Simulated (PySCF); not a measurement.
C₃H₈N₂Si (SMILES C=C/C=N/[SiH2]N)

| atom | x (Å) | y (Å) | z (Å) |
| --- | --- | --- | --- |
| C | -2.4436 | 0.8832 | -0.3154 |
| C | -2.2159 | -0.0711 | 0.5811 |
| C | -0.8948 | -0.6446 | 0.8083 |
| N | 0.1272 | -0.2399 | 0.2005 |
| Si | 1.7766 | -0.7243 | 0.2191 |
| N | 2.5945 | 0.7484 | 0.5886 |
| H | -3.4221 | 1.3021 | -0.4773 |
| H | -1.6324 | 1.2647 | -0.9123 |
| H | -3.0171 | -0.4700 | 1.1893 |
| H | -0.8662 | -1.4537 | 1.5525 |
| H | 2.2254 | -1.6799 | 1.2363 |
| H | 1.9663 | -1.2798 | -1.1293 |
| H | 2.2048 | 1.6008 | 0.2188 |
| H | 3.5966 | 0.7635 | 0.4977 |

Geometry: GFN2-xTB.

Level of theory: PBE0/pcSseg-1, SCF density, gas phase, non-relativistic in PySCF.

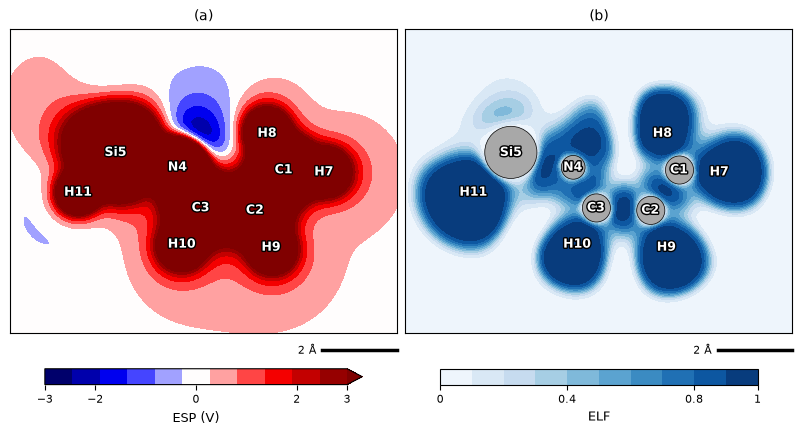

Figure 1. (a) electrostatic potential; (b) electron localisation function on the plane of atoms C1, C2 and C3. Grey discs cover the atomic cores in the ELF map.

What do the fields say about this system?

Answer.
- The section cuts through C, N, Si and H sites.
- C–N (1.26 Å): the ELF peaks at about 0.90 between the atoms: a multiple bond.
- C–C (1.33 Å): the ELF peaks at about 0.95 between the atoms; a short, multiple covalent bond.
- Si–N (1.72 Å): the ELF peaks at about 0.90 between the atoms; a polar covalent bond.
- C–C (1.46 Å): the ELF peaks at about 0.95 between the atoms, as expected for localised, covalent bonding.
- C–H (1.08 Å): the ELF climbs to about 1 towards the hydrogen, as it does in any bond to H: a covalent bond by its length.
- The ELF also peaks beside N4, away from the bonds: lone-pair regions.
- In this plane, outside the dense part of the molecule, the potential is most negative (−2.2 V) near N4.

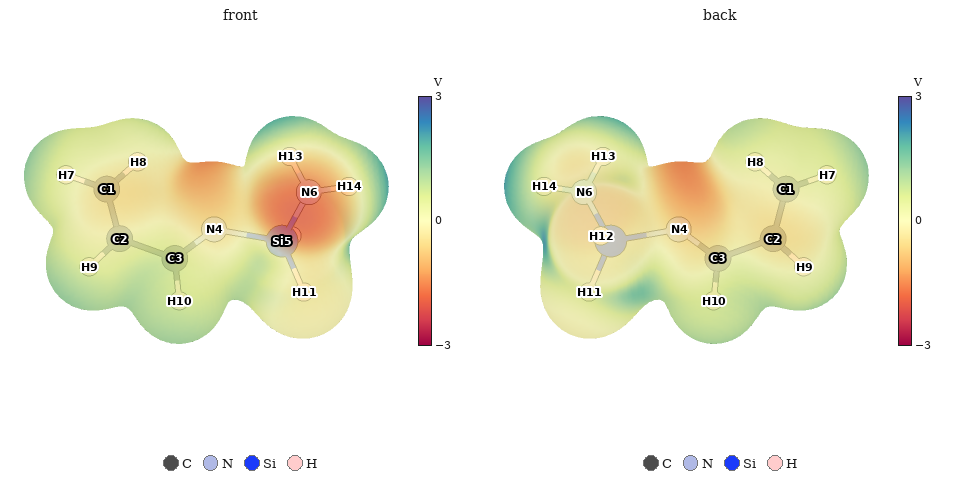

Figure 2. The electrostatic potential painted on the density surface at 0.004 e/bohr³, seen from the front and from behind; red is negative and blue positive.

Describe the electrostatic potential map.

Answer. The most negative region (about −1.9 V, or −44 kcal/mol for a unit charge) lies over N6, the most positive (about +2.0 V, or +46 kcal/mol for a unit charge) over Si5 and H14. N6 is a likely acceptor of a hydrogen bond.

How polar is the molecule by this calculation?

Answer. Its dipole moment is 0.66 D.

Cost: the PBE0/pcSseg-1 NMR shielding run behind this (14 atoms in its input) took 40 s of wall time on one thread of Arm Neoverse N1, with a peak memory of 0.7 GiB. The host was shared with other jobs.
